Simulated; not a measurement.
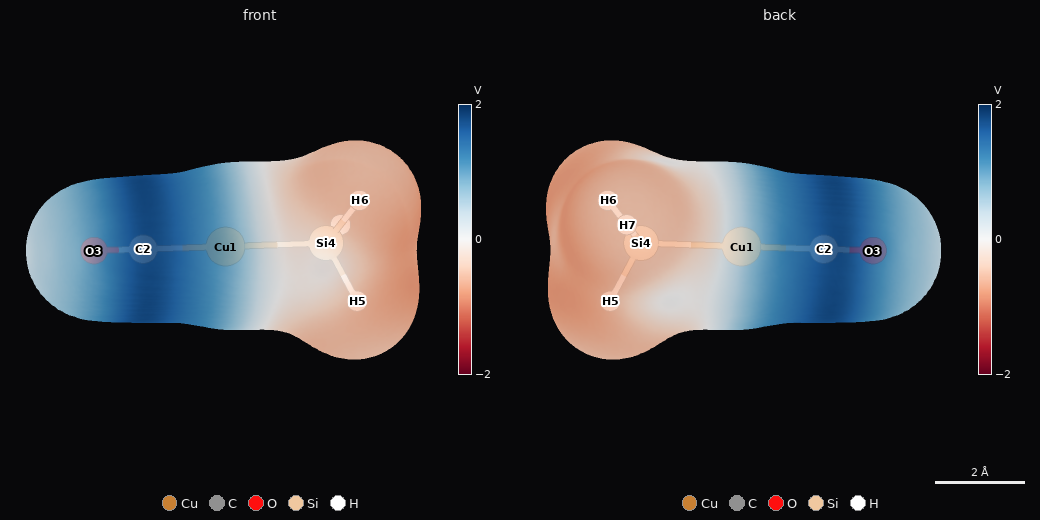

CH3CuOSi. The electrostatic potential painted on the density surface at 0.002 e/bohr³, seen from the front and from behind; red is negative and blue positive.

Geometry: B3LYP-D4/def2-SVP; not at a stationary point (largest force 1.0 eV/Å).

All numbers below come from an electronic-structure code, RKS PBE0-D4/def2-TZVP.

The calculation's input:

```
crystal:
  periodic: [false, false, false]
  atoms:
    - {symbol: Cu, position_ang: [-0.007792, 0.007075, 0.882978]}
    - {symbol: C, position_ang: [-0.034997, -0.015364, 2.777128]}
    - {symbol: O, position_ang: [-0.053996, -0.038865, 3.907666]}
    - {symbol: Si, position_ang: [0.019123, 0.011637, -1.436864]}
    - {symbol: H, position_ang: [1.353672, 0.371454, -2.028654]}
    - {symbol: H, position_ang: [-0.949465, 0.981958, -2.054132]}
    - {symbol: H, position_ang: [-0.326544, -1.317895, -2.048132]}
basis:
  gaussian: {orbitals: def2-TZVP, initial_orbitals: start.molden}
hamiltonian: {xc: pbe0, dispersion: d4}
scf: {omitted_lower_state_checks: [starts]}
output: {forces: true, orbitals: {seedname: orbitals}}
```

Command:

```sh
dft run in.yaml --threads 2 --pin off --events-out ev --progress --plain --max-ram 32768MiB --backend cpu
```

### Describe the electrostatic potential map.

The most negative region (about −0.8 V, or −18 kcal/mol for a unit charge) lies over H5, H6 and H7, the most positive (about +1.8 V, or +42 kcal/mol for a unit charge) over C2.
